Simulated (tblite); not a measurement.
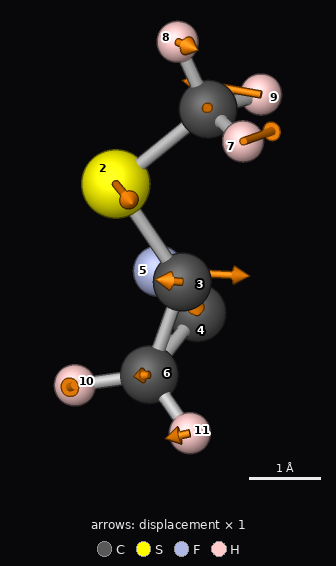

A relaxation of C₄H₅FS. The starting structure is drawn; orange arrows show the displacements, at their true length. The two geometries are superimposed by the best rigid fit.

The picture is a ball-and-stick view, seen from a free direction.

Theory: GFN2-xTB geometry optimisation, gas phase (tblite). 

### What did the optimiser do to the structure, and how much energy did it gain?

After 97 geometry steps the energy has fallen by 187.7 kJ/mol. The F atom moves most after the best rigid fit: 1.34 Å. Largest moves by element: F 1.34 Å, H 1.19 Å, S 1.12 Å, C 0.43 Å. Near-neighbour distances that change, for instance: C–C 1.423 → 1.523 Å, C–C 1.448 → 1.489 Å, C–C 1.332 → 1.301 Å, C–S 1.796 → 1.821 Å. Among the angles between lasting bonds that change: C–C–F 122.2° → 149.7°, S–C–C 124.7° → 152.0°, F–C–C 126.4° → 144.5°. The run took 0.66 s on 1 thread of Arm Neoverse N1 (shared host).
